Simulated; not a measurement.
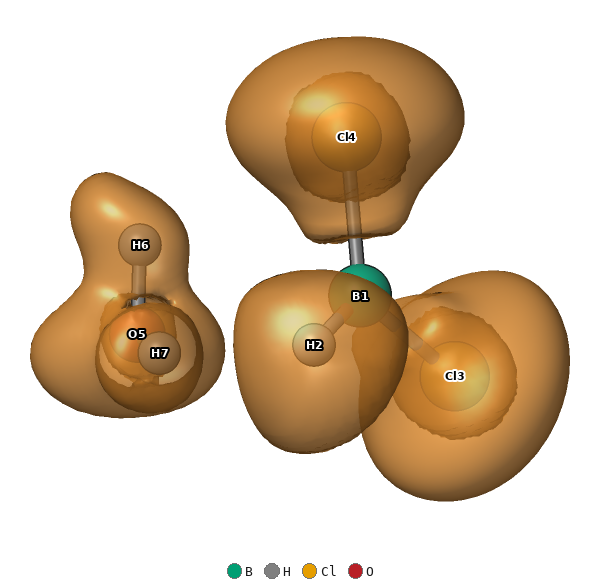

Figure. BCl2H···H2O. Isosurface of the electron localisation function at 0.75 (orange), seen across its widest extent. Only the valence region is drawn (cores and ρ < 0.01 e/Å³ removed).

Not at a stationary point (largest force 0.8 eV/Å).

Method: RKS LDA/def2-SVP.

Input file:

```
crystal:
  periodic: [false, false, false]
  atoms:
    - { symbol: B, position_ang: [0.0, 0.0, 0.0] }
    - { symbol: H, position_ang: [0.0, 0.0, 1.54] }
    - { symbol: Cl, position_ang: [1.6108, 0.0, -0.93] }
    - { symbol: Cl, position_ang: [-1.6108, 0.0, -0.93] }
    - { symbol: O, position_ang: [0.0715, -1.6212, 0.5392] }
    - { symbol: H, position_ang: [-0.475, -2.2058, -0.077] }
    - { symbol: H, position_ang: [0.0379, -0.8605, 1.537] }
basis:
  gaussian: { orbitals: def2-SVP }
hamiltonian:
  xc: lda
relax:
  f_tol: 0.15
  max_steps: 25
  restrain:
    - { distance: [0, 4], at: 2.61, k: 30.0 }
    - { distance: [6, 1], at: 1.86, k: 30.0 }
    - { distance: [0, 1], at: 1.19, k: 30.0 }
    - { distance: [6, 4], at: 1.01, k: 30.0 }
output:
  orbitals: {}
```

Launched as:

```sh
dft run input.yaml --threads 1 --pin off --max-ram 2048MiB --backend cpu --events-out ev --progress --plain --runs-dir out
```

The fields are those of the run's last geometry, not of the input's.

**Identify the bonds, lone pairs and shells in this picture.**

The surface consists of one region around a hydrogen nucleus, two regions on Cl in which the atom's valence shell and bonds are merged and one joined region spread over several atoms (H, O), in which their bonds and any lone pairs are merged.

Values along some short contacts:
B1···H7 (2.30 Å): the ELF dips to about 0.10 between them. B–Cl (1.73 Å): the ELF peaks at about 0.90 between the atoms, as expected for a shared but strongly polarised pair.

The LDA/def2-SVP relaxation behind this (7 atoms in its input) took 7.2 s (wall time) on one thread of Intel Xeon 6975P-C (Granite Rapids), with a peak memory of 0.15 GiB. The host was shared with other jobs. The program was a development build.
